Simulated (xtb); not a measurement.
**doublet C2H7GePS+: levels of theory compared**

We compute a comparison of 3 runs (GFN2-xTB, GFN0-xTB, GFN1-xTB) of doublet C2H7GePS+. 

The calculation is run with xtb 6.7.1.

16 further runs of the same task are left out: 16 set aside as unsound or not needed.

### Step 1. The molecule

C2H7GePS+ has 12 atoms, charge +1, and is taken as a doublet. SMILES of the parent species: `[PH2][GeH]1[CH2]C[S]1`. The shape comes from GFN2-xTB, which is rough for such elements, and wasn't checked as a minimum. This is one conformer, not always the lowest. That shape belongs to the parent species and isn't relaxed for this state.

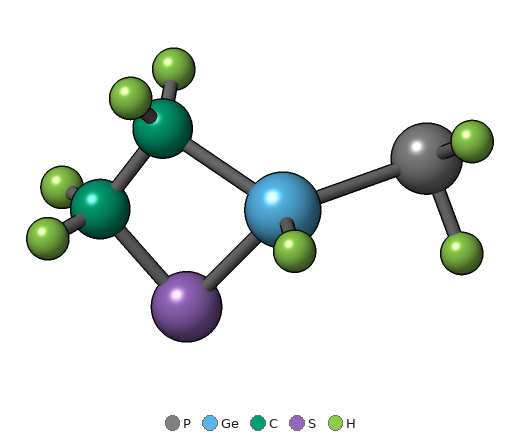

Viewed from a chosen angle; phosphorus grey, germanium blue, carbon teal, sulfur purple, hydrogen green.

### Step 2. Energy and gradient at GFN2-xTB (run 1)

Input file xtb.inp:

```
$chrg 1
$spin 1
$end
```

Input file mol.xyz:

```xyz
12
start
P     -2.174060     0.175790     1.692880
Ge    -0.202240     0.627620     0.520850
C      0.901200    -0.901860    -0.160190
C      0.869520    -0.463610    -1.624910
S     -0.409470     0.860710    -1.700110
H     -2.711670     1.411080     1.344400
H     -1.654710     0.672410     2.884240
H      0.676340     1.764520     1.111440
H      0.386780    -1.853460    -0.023980
H      1.915800    -1.007580     0.220930
H      0.588280    -1.255560    -2.316610
H      1.814240    -0.030070    -1.948940
```

Run with:

```console
$ xtb mol.xyz --grad --input xtb.inp --json | tee out.txt
```

The log of the run:

```text
* xtb version 6.7.1
[...]
          :  # basis functions                  45          :
[...]
          :  # electrons                        29          :
[...]
          :  Hamiltonian                  GFN2-xTB          :
[...]
          :  net charge                          1          :
          :  unpaired electrons                  1          :
[...]
   *** convergence criteria satisfied after 14 iterations ***
[...]
         ::                     SUMMARY                     ::
         :::::::::::::::::::::::::::::::::::::::::::::::::::::
         :: total energy             -15.080845972468 Eh    ::
         :: gradient norm              0.024756111391 Eh/a0 ::
         :: HOMO-LUMO gap              4.150221793597 eV    ::
         ::.................................................::
         :: SCC energy               -15.203070861667 Eh    ::
         :: -> isotropic ES            0.077576504815 Eh    ::
         :: -> anisotropic ES         -0.007070499807 Eh    ::
         :: -> anisotropic XC          0.007408436558 Eh    ::
         :: -> dispersion             -0.008418358718 Eh    ::
         :: repulsion energy           0.122224889199 Eh    ::
         :: add. restraining           0.000000000000 Eh    ::
         :: total charge               1.000000000000 e     ::
         :::::::::::::::::::::::::::::::::::::::::::::::::::::
[...]
        15        1.0014           -0.5618707             -15.2893 (HOMO)
        16                         -0.4093529             -11.1391 (LUMO)
[...]
     #   Z          covCN         q      C6AA      α(0)
     1  15 P        2.892     0.202   151.645    22.127
     2  32 Ge       3.820     0.174   168.079    23.267
     3   6 C        3.775    -0.125    22.927     6.822
     4   6 C        3.986    -0.041    21.222     6.545
     5  16 S        1.924     0.106   136.778    19.684
     6   1 H        0.977     0.101     1.771     2.080
     7   1 H        0.977     0.093     1.843     2.121
     8   1 H        0.922     0.087     1.914     2.163
     9   1 H        0.925     0.092     1.859     2.132
    10   1 H        0.925     0.092     1.856     2.131
    11   1 H        0.925     0.101     1.776     2.084
    12   1 H        0.925     0.117     1.638     2.001
[...]
     #   Z sym  total        # sym  WBO       # sym  WBO       # sym  WBO
 ---------------------------------------------------------------------------
     1  15 P    3.134 --     7 H    0.936     6 H    0.928     2 Ge   0.874
                             5 S    0.216
     2  32 Ge   3.530 --     5 S    0.893     1 P    0.874     3 C    0.866
                             8 H    0.721
     3   6 C    3.981 --     4 C    1.014    10 H    0.949     9 H    0.941
                             2 Ge   0.866
     4   6 C    3.962 --     5 S    1.026     3 C    1.014    11 H    0.955
                            12 H    0.926
     5  16 S    2.381 --     4 C    1.026     2 Ge   0.893     1 P    0.216
                             8 H    0.115
     6   1 H    0.989 --     1 P    0.928
     7   1 H    0.991 --     1 P    0.936
     8   1 H    0.987 --     2 Ge   0.721     5 S    0.115
[...]
molecular dipole:
                 x           y           z       tot (Debye)
 q only:       -1.043       0.626       0.747
   full:       -0.641       0.759       0.427       2.748
molecular quadrupole (traceless):
[...]
          | TOTAL ENERGY              -15.080845972468 Eh   |
          | GRADIENT NORM               0.024756111391 Eh/α |
          | HOMO-LUMO GAP               4.150221793597 eV   |
           -------------------------------------------------
[...]
```

Standard error:

```text
normal termination of xtb
```

Run time: 0.042 s. Hardware: 1 thread of Intel Xeon Platinum 8488C (Sapphire Rapids), shared host.

### Step 3. Energy and forces at GFN0-xTB (run 2)

Input file coord:

```
$coord angs
    -2.1740600     0.1757900     1.6928800  P
    -0.2022400     0.6276200     0.5208500  Ge
     0.9012000    -0.9018600    -0.1601900  C
     0.8695200    -0.4636100    -1.6249100  C
    -0.4094700     0.8607100    -1.7001100  S
    -2.7116700     1.4110800     1.3444000  H
    -1.6547100     0.6724100     2.8842400  H
     0.6763400     1.7645200     1.1114400  H
     0.3867800    -1.8534600    -0.0239800  H
     1.9158000    -1.0075800     0.2209300  H
     0.5882800    -1.2555600    -2.3166100  H
     1.8142400    -0.0300700    -1.9489400  H
$end
```

Run with:

```console
$ xtb coord -c 1 --uhf 1 --grad --gfn 0 --json --parallel 1 > run.log 2> xtb.err
```

The log of the run, cut to the lines that bear on the results:

```text
* xtb version 6.7.1
[...]
          :  # basis functions                  52          :
[...]
          :  # electrons                        29          :
[...]
 Zeroth order Hamiltonian       ...        0 min,  0.000 sec (  9.090%)
[...]
         ::                     SUMMARY                     ::
         :::::::::::::::::::::::::::::::::::::::::::::::::::::
         :: total energy             -14.122333121855 Eh    ::
         :: gradient norm              0.025761661100 Eh/a0 ::
         :: HOMO-LUMO gap              4.589969358679 eV    ::
         ::.................................................::
         :: H0 energy                -15.514104832178 Eh    ::
         :: repulsion energy           0.140259717188 Eh    ::
         :: electrostat energy         1.254898027943 Eh    ::
         :: -> Gsolv                   0.000000000000 Eh    ::
         ::    -> Gsasa                0.000000000000 Eh    ::
         ::    -> Gshift               0.000000000000 Eh    ::
         :: dispersion energy         -0.003386034807 Eh    ::
         :: short-range corr.          0.000000000000 Eh    ::
         :: add. restraining           0.000000000000 Eh    ::
         :: total charge               1.000000000000 e     ::
         :::::::::::::::::::::::::::::::::::::::::::::::::::::
[...]
        15        1.0006           -0.4040437             -10.9946 (HOMO)
        16                         -0.2353655              -6.4046 (LUMO)
[...]
          | TOTAL ENERGY              -14.122333121855 Eh   |
          | GRADIENT NORM               0.025761661100 Eh/α |
          | HOMO-LUMO GAP               4.589969358679 eV   |
           -------------------------------------------------
[...]
```

Standard error:

```text
normal termination of xtb
```

Wall time 0.047 s (1 thread of Intel Xeon Platinum 8488C (Sapphire Rapids), shared host).

### Step 4. Energy and gradient at GFN1-xTB (run 3)

Input file .CHRG:

```
1
```

Input file .UHF:

```
1
```

Input file struc.tmol:

```
$coord
     -4.108377978504      0.332194955448      3.199079561856  p
     -0.382178211444      1.186029910338      0.984263852011  ge
      1.703021183513     -1.704268402755     -0.302715227904  c
      1.643154659885     -0.876095928638     -3.070634877166  c
     -0.773786156251      1.626506172727     -3.212742281738  s
     -5.124313640364      2.666554739937      2.540547801947  h
     -3.126948715680      1.270670743460      5.450423677691  h
      1.278097367129      3.334459541425      2.100317203954  h
      0.730908270483     -3.502531782949     -0.045315632469  h
      3.620337309558     -1.904050248650      0.417497192714  h
      1.111688084595     -2.372664533035     -4.377758437569  h
      3.428416724341     -0.056824064567     -3.682962833328  h
$end
```

Run with:

```console
$ xtb struc.tmol --grad --gfn 1 --json | tee xtb.out
```

The log of the run:

```text
* xtb version 6.7.1
[...]
          :  # basis functions                  52          :
[...]
          :  # electrons                        29          :
[...]
          :  Hamiltonian                  GFN1-xTB          :
[...]
          :  net charge                          1          :
          :  unpaired electrons                  1          :
[...]
   *** convergence criteria satisfied after 16 iterations ***
[...]
         ::                     SUMMARY                     ::
         :::::::::::::::::::::::::::::::::::::::::::::::::::::
         :: total energy             -15.523218393368 Eh    ::
         :: gradient norm              0.028583922319 Eh/a0 ::
         :: HOMO-LUMO gap              4.735116784092 eV    ::
         ::.................................................::
         :: SCC energy               -15.641778787110 Eh    ::
         :: -> electrostatic           0.102321605633 Eh    ::
         :: repulsion energy           0.123956569861 Eh    ::
         :: dispersion energy         -0.005396176119 Eh    ::
         :: halogen bond corr.         0.000000000000 Eh    ::
         :: add. restraining           0.000000000000 Eh    ::
         :: total charge               1.000000000291 e     ::
         :::::::::::::::::::::::::::::::::::::::::::::::::::::
[...]
        15        1.2295           -0.6041790             -16.4405 (HOMO)
        16                         -0.4301667             -11.7054 (LUMO)
[...]
     #   Z sym  total        # sym  WBO       # sym  WBO       # sym  WBO
 ---------------------------------------------------------------------------
     1  15 p    3.000 --     2 ge   0.936     7 h    0.925     6 h    0.917
                             5 s    0.122
     2  32 ge   3.882 --     5 s    1.104     1 p    0.936     8 h    0.814
                             3 c    0.809
     3   6 c    3.827 --     4 c    1.025    10 h    0.941     9 h    0.937
                             2 ge   0.809
     4   6 c    3.926 --     3 c    1.025    11 h    0.963     5 s    0.950
                            12 h    0.940
     5  16 s    2.309 --     2 ge   1.104     4 c    0.950     1 p    0.122
     6   1 h    0.985 --     1 p    0.917
     7   1 h    0.988 --     1 p    0.925
     8   1 h    0.965 --     2 ge   0.814
     9   1 h    0.988 --     3 c    0.937
[...]
          | TOTAL ENERGY              -15.523218393368 Eh   |
          | GRADIENT NORM               0.028583922319 Eh/α |
          | HOMO-LUMO GAP               4.735116784092 eV   |
           -------------------------------------------------
[...]
```

Standard error:

```text
normal termination of xtb
```

Run time: 0.056 s. Hardware: 1 thread of Intel Xeon Platinum 8488C (Sapphire Rapids), shared host.

### Step 5. All runs side by side

```
run     level  energy (Eh)  HOMO energy (eV)  LUMO energy (eV)  dispersion energy (kJ/mol)  wall time
  1  GFN2-xTB   -15.080846            -15.29            -11.14                      -22.10    0.042 s
  2  GFN0-xTB   -14.122333            -10.99             -6.40                       -8.89    0.047 s
  3  GFN1-xTB   -15.523218            -16.44            -11.71                      -14.17    0.056 s
```

### Step 6. What came out

```
                          quantity          value
               run 3: total energy   -15.52322 Eh
run 3: HOMO energy (partly filled)      -16.44 eV
                run 3: LUMO energy      -11.71 eV
          run 3: dispersion energy  -14.17 kJ/mol
   run 3: largest force on an atom     0.732 eV/Å
```

In words: Force-field and semi-empirical energies have zeros of their own, so their totals don't compare. All runs together took 0.15 s, the longest 0.056 s.
